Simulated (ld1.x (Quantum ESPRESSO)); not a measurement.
# A TM potential for O, from input to tests

Task: generate the file, and judge it by its errors in other configurations, its logarithmic derivatives, its ghosts and its cutoff.

Method: ld1.x (Quantum ESPRESSO) 7.5, LDA (PW92), scalar-relativistic.

### 1 Settings

The settings as typed:

- element: oxygen (O, Z = 8)
- type: norm-conserving Troullier–Martins (Kleinman–Bylander form)
- frozen core: [He]
- valence charge: 6
- reference configuration: 2s2 2p2 (charge +2)
- partial waves: 2s (bound): rc 0.60 bohr; 2p (bound): rc 2.00 bohr; 3d channel at 0.45 Ry: rc 1.70 bohr
- local potential: the d channel
- core correction: a·sin(br)/r model core, default radius (core density twice the valence density)

An earlier all-electron run gives the scale for the radii.

All-electron outer shells of the reference configuration (LDA (PW92), scalar-relativistic, ld1.x):

| shell | level (eV) | outermost node (bohr) | outermost maximum (bohr) |
| --- | --- | --- | --- |
| 2s | -58.02 | 0.28 | 0.84 |
| 2p | -43.36 | – | 0.74 |
| 3d | -7.75 | – | 3.07 |
| 4f | -3.49 | – | 7.54 |

### 2 The generation run

Input file O.in:

```
 &input
   title='O', zed=8., rel=1, dft='PW', iswitch=3,
   config='[He] 2s2 2p2 3d-2',
   nld=3, rlderiv=2.20, eminld=-6.0, emaxld=5.0, deld=0.02
 /
 &inputp
   pseudotype=2, tm=.true., lloc=2,
   nlcc=.true.,
   file_pseudopw='O.UPF', file_wfcaegen='ae.wfc', file_wfcncgen='nc.wfc', file_beta='beta', file_chi='chi'
 /
3
2S  1  0   2.00   0.00  0.60  0.60  0.0
2P  2  1   2.00   0.00  2.00  2.00  0.0
3D  3  2  -2.00   0.45  1.70  1.70  0.0
 &test
   configts(1)='2s2 2p2'
 /
```

Started as:

```bash
$ ld1.x < O.in > O.out
```

The output, O.out (without the banner and most projector matrices):

```text
     Program LD1 v.7.5
     --------------------------- All-electron run ----------------------------

     O
     scalar relativistic calculation

     atomic number is  8.00
     dft =PW   lsd =0 sic =0 latt =0  beta=0.20 tr2=1.0E-14
     Exchange-correlation= PW
                           (   1   4   0   0   0   0   0)
     mesh =1095 r(mesh) =  99.04343 a.u. xmin = -7.00 dx = 0.01250
     1 Ry =  13.60569312 eV, c = 137.03599908

     n l     nl                  e(Ry)          e(Ha)          e(eV)
     1 0     1S 1( 2.00)       -40.7082       -20.3541      -553.8638
     2 0     2S 1( 2.00)        -4.2646        -2.1323       -58.0228
     2 1     2P 1( 2.00)        -3.1866        -1.5933       -43.3563

     final scf error:  4.7E-15 reached in  32 iterations

     Etot =    -145.355710 Ry,     -72.677855 Ha,   -1977.665183 eV

     Ekin =     144.987094 Ry,      72.493547 Ha,    1972.649908 eV
     Encl =    -330.158175 Ry,    -165.079087 Ha,   -4492.030808 eV
     Eh   =      53.359737 Ry,      26.679869 Ha,     725.996212 eV
     Exc  =     -13.544367 Ry,      -6.772183 Ha,    -184.280495 eV

     normalization and overlap integrals

     s(1S/1S) =  1.000000  <r> =   0.2005  <r2> =    0.0543  r(max) =   0.1298
     s(2S/2S) =  1.000000  <r> =   1.0336  <r2> =    1.2708  r(max) =   0.8357
     s(2P/2P) =  1.000000  <r> =   1.0004  <r2> =    1.2501  r(max) =   0.7375

     ------------------------ End of All-electron run ------------------------

     --------------------- Generating NC pseudopotential ---------------------

      Generating local pot.: lloc=2, matching radius rcloc =   1.7000

      Computing core charge for nlcc:

       r > 0.36 : true rho core
       r < 0.36 : rho core = a sin(br)/r    a=  10.63  b=   7.22

      Integrated core pseudo-charge :   0.76

      Wfc   2S  rcut= 0.604  Using Troullier-Martins method

      Wfc   2P  rcut= 2.005  Using Troullier-Martins method

     ------------------- End of pseudopotential generation -------------------

     [... the all-electron block is printed once more ...]


     Computing logarithmic derivative in   2.20192
     Computing logarithmic derivative in   2.20192
     Computing the partial wave expansion
     R is outside the sphere for l=    0 j= 0.00
     R is outside the sphere for l=    1 j= 0.00
       no projector for channel:   2

     ---------------------- Testing the pseudopotential ----------------------

     O
     scalar relativistic calculation

     atomic number is  8.00   valence charge is  6.00
     dft =PW   lsd =0 sic =0 latt =0  beta=0.20 tr2=1.0E-14
     mesh =1095 r(mesh) =  99.04343 xmin = -7.00 dx = 0.01250

     n l     nl             e AE (Ry)        e PS (Ry)    De AE-PS (Ry)
     1 0     2S   1( 2.00)       -4.26460       -4.26459       -0.00001
     2 1     2P   1( 2.00)       -3.18663       -3.18663        0.00000

     eps = 4.2E-16  iter =  4

     Etot =    -145.355710 Ry,     -72.677855 Ha,   -1977.665183 eV
     Etotps =   -29.053955 Ry,     -14.526977 Ha,    -395.299194 eV

     Ekin =      14.511931 Ry,       7.255966 Ha,     197.444882 eV
     Encl =     -50.711255 Ry,     -25.355628 Ha,    -689.961774 eV
     Ehrt =      13.831111 Ry,       6.915555 Ha,     188.181846 eV
     Ecxc =      -6.067511 Ry,      -3.033755 Ha,     -82.552687 eV
     (Ecc =      -1.545847 Ry,      -0.772923 Ha,     -21.032319 eV)
     Epseu=      -0.618231 Ry,      -0.309115 Ha,      -8.411461 eV

     ---------------------- End of pseudopotential test ----------------------
```

Run time: 1.3 s. Hardware: 1 thread of Neoverse-N1, shared host. This counts the later configuration tests of the new file too.

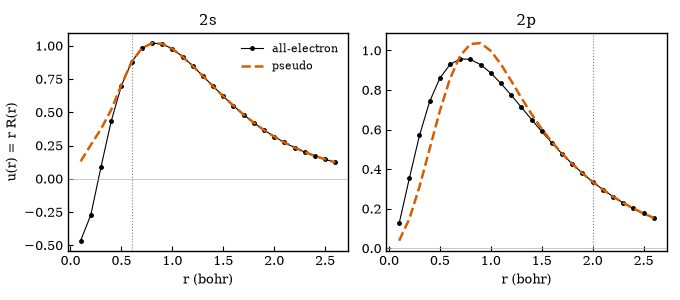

Bound waves of the atom and their pseudo partners (2s, 2p), with the matching radii dotted. The curves join 26 sampled radii.

### 3 Testing the new file in other configurations

Input file O.test.in:

```
 &input
   title='O', zed=8., rel=1, dft='PW', iswitch=2,
   config='[He] 2s2 2p2 3d-2'
 /
 &test
   file_pseudo='O.UPF', nconf=10,
   configts(1)='2s2 2p2',
   configts(2)='2s2 2p4',
   configts(3)='2s2 2p3',
   configts(4)='2s2 2p1',
   configts(5)='2s2 2p4.3',
   configts(6)='2s1 2p4',
   configts(7)='2s2 2p0',
   configts(8)='2s0 2p6',
   configts(9)='2s2 2p2', lsdts(9)=1,
   configts(10)='2s2 2p4', lsdts(10)=1
 /
```

Started as:

```bash
$ ld1.x < O.test.in > O.test.out
```

O.test.out, the pseudopotential blocks, each with the warnings that came before it:

```text
     ---------------------- Testing the pseudopotential ----------------------

     O
     scalar relativistic calculation

     atomic number is  8.00   valence charge is  6.00
     dft =PW   lsd =0 sic =0 latt =0  beta=0.20 tr2=1.0E-14
     mesh =1095 r(mesh) =  99.04343 xmin = -7.00 dx = 0.01250

     n l     nl             e AE (Ry)        e PS (Ry)    De AE-PS (Ry)
     1 0     2S   1( 2.00)       -4.26460       -4.26459       -0.00001
     2 1     2P   1( 2.00)       -3.18663       -3.18663        0.00000

     eps = 9.7E-18  iter =  4

     Etot =    -145.355710 Ry,     -72.677855 Ha,   -1977.665183 eV
     Etotps =   -29.053955 Ry,     -14.526977 Ha,    -395.299195 eV

     Ekin =      14.511931 Ry,       7.255966 Ha,     197.444881 eV
     Encl =     -50.711255 Ry,     -25.355627 Ha,    -689.961773 eV
     Ehrt =      13.831111 Ry,       6.915555 Ha,     188.181845 eV
     Ecxc =      -6.067511 Ry,      -3.033755 Ha,     -82.552687 eV
     (Ecc =      -1.545847 Ry,      -0.772923 Ha,     -21.032319 eV)
     Epseu=      -0.618231 Ry,      -0.309115 Ha,      -8.411461 eV

     ---------------------- End of pseudopotential test ----------------------

     ---------------------- Testing the pseudopotential ----------------------

     O
     [...]
     n l     nl             e AE (Ry)        e PS (Ry)    De AE-PS (Ry)
     1 0     2S   1( 2.00)       -1.74585       -1.72749       -0.01836  !
     2 1     2P   1( 4.00)       -0.67601       -0.69278        0.01677  !

     eps = 4.1E-15  iter = 11

     Etot =    -149.052510 Ry,     -74.526255 Ha,   -2027.962713 eV
     Etotps =   -32.792426 Ry,     -16.396213 Ha,    -446.163682 eV
     dEtot_ae =      -3.696800 Ry
     dEtot_ps =      -3.738471 Ry,   Delta E=       0.041671 Ry

     [...]
     ---------------------- End of pseudopotential test ----------------------

     ---------------------- Testing the pseudopotential ----------------------

     O
     [...]
     n l     nl             e AE (Ry)        e PS (Ry)    De AE-PS (Ry)
     1 0     2S   1( 2.00)       -2.89585       -2.89617        0.00031
     2 1     2P   1( 3.00)       -1.80734       -1.83431        0.02697  !

     eps = 6.1E-15  iter =  7

     Etot =    -147.833561 Ry,     -73.916780 Ha,   -2011.378058 eV
     Etotps =   -31.549618 Ry,     -15.774809 Ha,    -429.254425 eV
     dEtot_ae =      -2.477851 Ry
     dEtot_ps =      -2.495663 Ry,   Delta E=       0.017813 Ry

     [...]
     ---------------------- End of pseudopotential test ----------------------

     Warning: n=2, l=1 expected 0 nodes, found 1
     ---------------------- Testing the pseudopotential ----------------------

     O
     [...]
     n l     nl             e AE (Ry)        e PS (Ry)    De AE-PS (Ry)
     1 0     2S   1( 2.00)       -5.81439       -5.77821       -0.03618  !
     2 1     2P   1( 1.00)       -4.78075       -4.69091       -0.08985  !

     eps = 1.2E-16  iter =  7

     Etot =    -141.388937 Ry,     -70.694469 Ha,   -1923.694490 eV
     Etotps =   -25.125816 Ry,     -12.562908 Ha,    -341.854135 eV
     dEtot_ae =       3.966773 Ry
     dEtot_ps =       3.928139 Ry,   Delta E=       0.038633 Ry

     [...]
     ---------------------- End of pseudopotential test ----------------------

     ---------------------- Testing the pseudopotential ----------------------

     O
     [...]
     n l     nl             e AE (Ry)        e PS (Ry)    De AE-PS (Ry)
     1 0     2S   1( 2.00)       -1.45412       -1.42916       -0.02496  !
     2 1     2P   1( 4.30)       -0.39409       -0.40476        0.01067  !

     eps = 2.6E-15  iter = 13

     Etot =    -149.212254 Ry,     -74.606127 Ha,   -2030.136134 eV
     Etotps =   -32.956310 Ry,     -16.478155 Ha,    -448.393435 eV
     dEtot_ae =      -3.856544 Ry
     dEtot_ps =      -3.902355 Ry,   Delta E=       0.045811 Ry

     [...]
     ---------------------- End of pseudopotential test ----------------------

     ---------------------- Testing the pseudopotential ----------------------

     O
     [...]
     n l     nl             e AE (Ry)        e PS (Ry)    De AE-PS (Ry)
     1 0     2S   1( 1.00)       -2.90617       -2.91777        0.01160  !
     2 1     2P   1( 4.00)       -1.81336       -1.85504        0.04168  !

     eps = 2.7E-17  iter =  9

     Etot =    -146.742899 Ry,     -73.371449 Ha,   -1996.538851 eV
     Etotps =   -30.487322 Ry,     -15.243661 Ha,    -414.801153 eV
     dEtot_ae =      -1.387189 Ry
     dEtot_ps =      -1.433367 Ry,   Delta E=       0.046178 Ry

     [...]
     ---------------------- End of pseudopotential test ----------------------

     ---------------------- Testing the pseudopotential ----------------------

     O
     [...]
     n l     nl             e AE (Ry)        e PS (Ry)    De AE-PS (Ry)
     1 0     2S   1( 2.00)       -7.51614       -7.39381       -0.12233  !
     2 1     2P   1( 0.00)       -6.56122       -6.29875       -0.26247  !

     eps = 5.1E-15  iter =  9

     Etot =    -135.732168 Ry,     -67.866084 Ha,   -1846.730222 eV
     Etotps =   -19.637518 Ry,      -9.818759 Ha,    -267.182042 eV
     dEtot_ae =       9.623542 Ry
     dEtot_ps =       9.416437 Ry,   Delta E=       0.207105 Ry

     [...]
     ---------------------- End of pseudopotential test ----------------------

     ---------------------- Testing the pseudopotential ----------------------

     O
     [...]
     n l     nl             e AE (Ry)        e PS (Ry)    De AE-PS (Ry)
     1 0     2S   1( 0.00)       -1.81156       -1.79330       -0.01826  !
     2 1     2P   1( 6.00)       -0.73300       -0.75394        0.02093  !

     eps = 9.7E-16  iter = 12

     Etot =    -146.904108 Ry,     -73.452054 Ha,   -1998.732216 eV
     Etotps =   -30.718220 Ry,     -15.359110 Ha,    -417.942677 eV
     dEtot_ae =      -1.548398 Ry
     dEtot_ps =      -1.664265 Ry,   Delta E=       0.115867 Ry

     [...]
     ---------------------- End of pseudopotential test ----------------------

     ---------------------- Testing the pseudopotential ----------------------

     O
     [...]
     n l     nl             e AE (Ry)        e PS (Ry)    De AE-PS (Ry)
     1 0     2S   1( 1.00)       -4.38829       -4.39698        0.00869  !
     2 1     2P   1( 2.00)       -3.31770       -3.31960        0.00191
     1 0     2S   2( 1.00)       -4.06026       -4.05473       -0.00553  !
     2 1     2P   2( 0.00)       -2.97128       -2.97709        0.00580  !

     eps = 4.7E-15  iter =  9

     Etot =    -145.526608 Ry,     -72.763304 Ha,   -1979.990370 eV
     Etotps =   -29.222396 Ry,     -14.611198 Ha,    -397.590954 eV
     dEtot_ae =      -0.170898 Ry
     dEtot_ps =      -0.168441 Ry,   Delta E=      -0.002457 Ry

     [...]
     ---------------------- End of pseudopotential test ----------------------

     ---------------------- Testing the pseudopotential ----------------------

     O
     [...]
     n l     nl             e AE (Ry)        e PS (Ry)    De AE-PS (Ry)
     1 0     2S   1( 1.00)       -1.83396       -1.82060       -0.01336  !
     2 1     2P   1( 3.00)       -0.76115       -0.78085        0.01970  !
     1 0     2S   2( 1.00)       -1.60666       -1.58401       -0.02265  !
     2 1     2P   2( 1.00)       -0.54438       -0.55973        0.01535  !

     eps = 1.1E-15  iter = 12

     Etot =    -149.160770 Ry,     -74.580385 Ha,   -2029.435664 eV
     Etotps =   -32.902630 Ry,     -16.451315 Ha,    -447.663083 eV
     dEtot_ae =      -3.805060 Ry
     dEtot_ps =      -3.848675 Ry,   Delta E=       0.043615 Ry

     [...]
     ---------------------- End of pseudopotential test ----------------------
```

Energies count from the reference configuration 2s2 2p2; the error is all-electron less pseudo. Spin-polarised rows fill open shells by Hund's rule and count from the unpolarised reference. A star marks tests that logged a warning.

| valence configuration | charge | ΔE all-electron (eV) | error AE − PS (meV) |
| --- | --- | --- | --- |
| 2s2 2p4 | 0 | -50.298 | +567 |
| 2s2 2p3 | +1 | -33.713 | +242 |
| 2s2 2p1 * | +3 | 53.971 | +526 |
| 2s2 2p4.3 | -0.3 | -52.471 | +623 |
| 2s1 2p4 | +1 | -18.874 | +628 |
| 2s2 2p0 | +4 | 130.935 | +2818 |
| 2s0 2p6 | 0 | -21.067 | +1576 |
| 2s2 2p2 (spin-polarised) | +2 | -2.325 | -33 |
| 2s2 2p4 (spin-polarised) | 0 | -51.770 | +593 |

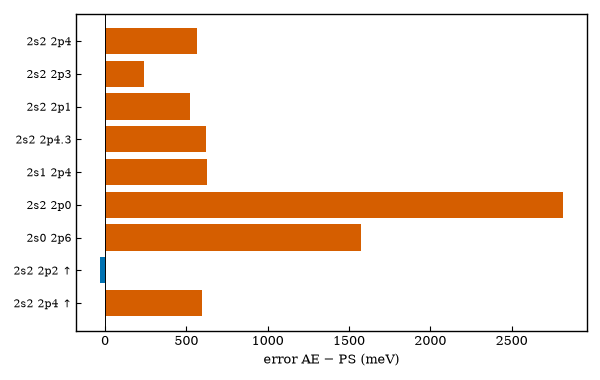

Error of the potential in each test configuration; ↑ marks spin-polarised tests.

### 4 Does it scatter like the atom?

Taken from the files of the generation run. The phase is arctan(r·u′/u) with u = r·R, unwrapped, with energies in Ry. A pole is an energy at which the radial function vanishes at the test radius. The pseudo phase is shifted by a multiple of π to meet the all-electron one at the reference energy. Levels narrower than the energy grid can be missing from the poles. The last column is the largest difference on the grid between −1 and +1 Ry.

```tsv
channel	radius (bohr)	reference (Ry)	poles AE	poles PS	window around the reference with phases within 0.05 rad (Ry)	largest difference near zero (rad)
s	2.20	-4.26	-4.08, 3.75	-4.08, 3.51	below -0.1	0.052
p	2.20	-3.19	-2.99, 3.63	-2.99, 4.56	below -0.8	0.344
d	2.20	0.45	2.23	2.23	the whole range	0.001
```

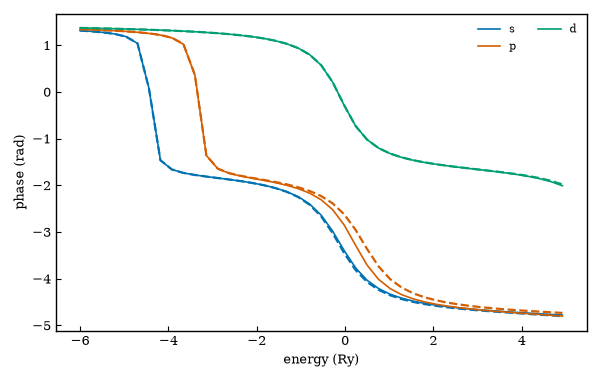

Phases by channel: all-electron solid, pseudo dashed.

### 5 Plane-wave convergence, by spherical Bessel functions

A separate test, outside the generator: the pseudo-atom's Hamiltonian at the reference potential is diagonalised in spherical Bessel functions j_l(qr) that vanish at 20 bohr, with q² up to the cutoff.

All-electron valence levels (Ry): 2s -4.2646, 2p -3.1866. The lowest levels of each channel (Ry) by cutoff; the last column sums, over occupied levels, occupation times the distance from the level at 400 Ry. A positive value at high cutoff is not a bound level.

| cutoff (Ry) | s #1 | p #1 | d #1 | f #1 | Σ f·Δε (mRy) |
| --- | --- | --- | --- | --- | --- |
| 8 | -4.0197 | -1.9803 | -0.5554 | -0.2558 | 2901.1 |
| 25 | -4.0910 | -3.0835 | -0.5682 | -0.2559 | 552.1 |
| 50 | -4.2144 | -3.1862 | -0.5692 | -0.2559 | 100.0 |
| 100 | -4.2306 | -3.1866 | -0.5692 | -0.2559 | 66.8 |
| 180 | -4.2579 | -3.1866 | -0.5692 | -0.2559 | 12.1 |
| 200 | -4.2606 | -3.1866 | -0.5692 | -0.2559 | 6.7 |
| 400 | -4.2639 | -3.1866 | -0.5692 | -0.2559 | 0.0 |

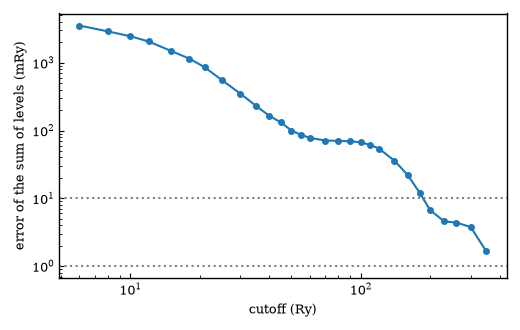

Occupation-weighted error of the valence levels against the cutoff; the dotted lines mark 10 and 1 mRy.

The sum stays within 10 mRy from 200 Ry and within 1 mRy only somewhere over 300 Ry. The sum leaves out empty levels, which can need more. Ghost test: no level below the all-electron spectrum of its channel (s, p, d, f tested).

### 6 Outcome

```
                                                quantity                   value
               cutoffs for 10 and 1 mRy, occupied levels  200 Ry and over 300 Ry
                                            bound ghosts              none found
         largest test error (AE − PS), unpolarised tests  +2818 meV, for 2s2 2p0
largest phase difference near zero energy, channels read               0.344 rad
```

What this shows: The worst unpolarised test, 2s2 2p0, is off by 2818 meV on 130.9 eV; by total energies transferability rates as poor. That test lies far up in energy; among those under 40 eV, nearer to bonding, the largest error is 1576 meV. It counts as very hard, with 200 Ry needed at the looser tolerance. The tighter tolerance needs over 300 Ry, and converged work needs a cutoff nearer that. The slowest occupied level is 2s: taken alone it needs over 300 Ry to come within 1 mRy, against 45 Ry for 2p. It is free of bound ghosts as far as tested. Of the channels read, p scatters worst near zero energy, by up to 0.34 rad.
